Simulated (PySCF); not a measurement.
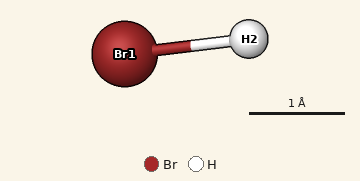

Fig. 1: The starting structure (ball-and-stick view, seen at a tilt; atoms are numbered from 1 in the order of the input). Bond lengths as drawn: Br–H 1.44 Å.

# HBr: geometry relaxation

System: HBr.
Method: RKS PBE0-D4/def2-TZVP, density fitting (PySCF 2.14.0).

### Input file
```python
import json, numpy as np
from pyscf import gto, scf, dft, mp, cc
EV, BOHR = 27.211386245988, 0.529177210903
mol = gto.M(atom="""
Br 2.535578 -0.587698 1.865289
H 1.114488 -0.491149 1.627550
""", basis="def2-tzvp", charge=0, spin=0, max_memory=8670, verbose=0)
def mean_field(mol, dm=None):
    mf = dft.RKS(mol, xc="pbe0").density_fit()
    mf.conv_tol = 1e-9; mf.grids.level = 4
    mf.kernel(dm0=dm)
    if not mf.converged: mf = mf.newton().run(mf.mo_coeff, mf.mo_occ)
    assert mf.converged
    return mf
def d4(mol):
    from pyscf.dispersion.dftd4 import DFTD4Dispersion
    real = gto.M(atom=[(mol.atom_pure_symbol(i), mol.atom_coord(i)) for i in range(2)], unit='B', charge=mol.charge, spin=None, basis='def2-svp', verbose=0)
    r = DFTD4Dispersion(real, xc="pbe0", atm=True).get_dispersion(grad=True); return r["energy"], r["gradient"]
def energy_and_gradient(mol, dm=None):
    mf = mean_field(mol, dm); e, g = d4(mol)
    return mf, (mf.e_tot + e) * EV, (mf.nuc_grad_method().kernel()[:2] + g) * EV / BOHR
out = {}
# rational-function steps on a BFGS-updated Hessian; the first Hessian (eV/A^2) comes from GFN2-xTB
H = np.load("h0.npy"); x = mol.atom_coords(unit="A").ravel(); dm = old = None; trust = 0.2; steps = []
for it in range(90):
    mol.set_geom_(x.reshape(-1, 3), unit="A"); mf, e, g = energy_and_gradient(mol, dm); g = g.ravel(); dm = mf.make_rdm1()
    print(f"relax step {it + 1}: E = {e:.6f} eV, largest force component {abs(g).max():.4f} eV/A", flush=True); steps.append([e, x.reshape(-1, 3).tolist(), (-g).reshape(-1, 3).tolist()])
    if abs(g).max() < 0.008: out['converged'] = True; break
    if old is not None:
        s, z = x - old[0], g - old[1]
        if s @ z > 1e-8: H = H + np.outer(z, z) / (s @ z) - np.outer(H @ s, H @ s) / (s @ H @ s)
        trust = max(0.03, trust / 2) if e > old[2] + 1e-4 else min(0.35, trust * 1.3)
    w, V = np.linalg.eigh(H); w = np.maximum(abs(w), 0.08); f = V.T @ g; M = np.diag(np.append(w, 0.0)); M[-1, :-1] = M[:-1, -1] = f
    dx = V @ (-f / (w - np.linalg.eigvalsh(M)[0])); big = np.linalg.norm(dx.reshape(-1, 3), axis=1).max(); dx *= min(1, trust / big)
    old = (x, g, e); x = x + dx
out.update(energy=e, forces=steps[-1][2], positions=steps[-1][1], steps=steps)
out['s2'] = mf.spin_square()[0]; out['nelec'] = mol.nelec
print(f"Total energy {out['energy']:.6f} eV, <S^2> {out['s2']:.4f}")
json.dump(out, open("out.json", "w"), default=float)
```

Run as:
```bash
OMP_NUM_THREADS=4 python run.py
```

### Log
```
relax step 1: E = -70054.572634 eV, largest force component 0.5681 eV/A
relax step 2: E = -70054.576455 eV, largest force component 0.4057 eV/A
relax step 3: E = -70054.579545 eV, largest force component 0.0232 eV/A
relax step 4: E = -70054.579556 eV, largest force component 0.0009 eV/A
```

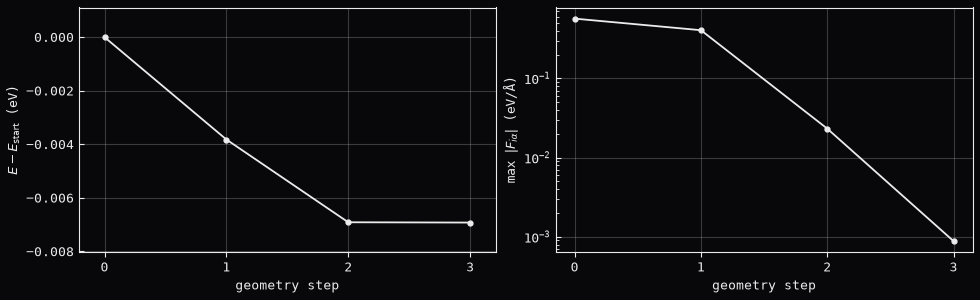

Fig. 2: Progress of the relaxation, step by step (the first geometry is step 0 here and step 1 in the log). The energy falls by 0.007 eV in 3 geometry steps. Largest force component: 0.57 eV/Å at the start, 0.00088 eV/Å at the end. The largest moves after the best rigid fit, 0.012 Å, are those of Br1 and H2. By element the largest moves are Br 0.012 Å, H 0.012 Å. Among the contacts that change: Br1–H2 1.444 → 1.421 Å. (Atoms are counted from 1 in the order of the input.)

```
Total energy -70054.579556 eV, <S^2> 0.0000
```

### Trajectory as extended XYZ (Å, eV, eV/Å), 4 frames, from step=1 to step=4
```
2
Properties=species:S:1:pos:R:3:forces:R:3 step=1 energy=-70054.57263
Br    2.5356   -0.5877    1.8653   -0.5681   0.0386  -0.0950
H     1.1145   -0.4911    1.6276    0.5681  -0.0386   0.0950
2
Properties=species:S:1:pos:R:3:forces:R:3 step=2 energy=-70054.57646
Br    2.5165   -0.5864    1.8621    0.4057  -0.0276   0.0679
H     1.1336   -0.4924    1.6307   -0.4057   0.0276  -0.0679
2
Properties=species:S:1:pos:R:3:forces:R:3 step=3 energy=-70054.57955
Br    2.5245   -0.5869    1.8634   -0.0232   0.0016  -0.0039
H     1.1256   -0.4918    1.6294    0.0232  -0.0016   0.0039
2
Properties=species:S:1:pos:R:3:forces:R:3 step=4 energy=-70054.57956
Br    2.5240   -0.5868    1.8633   -0.0009   0.0001  -0.0002
H     1.1261   -0.4918    1.6294    0.0009  -0.0001   0.0001
```

### Summary

```csv
quantity,value
outcome,converged
total energy,−70054.5796 eV
largest force (length of the vector) at the end,0.001 eV/Å
hardware,"4 threads of Intel Xeon @ 2.50GHz, 180 GiB of memory available, shared host"
wall time,7.2 s (CPU time 21 s)
peak memory,0.43 GiB
```
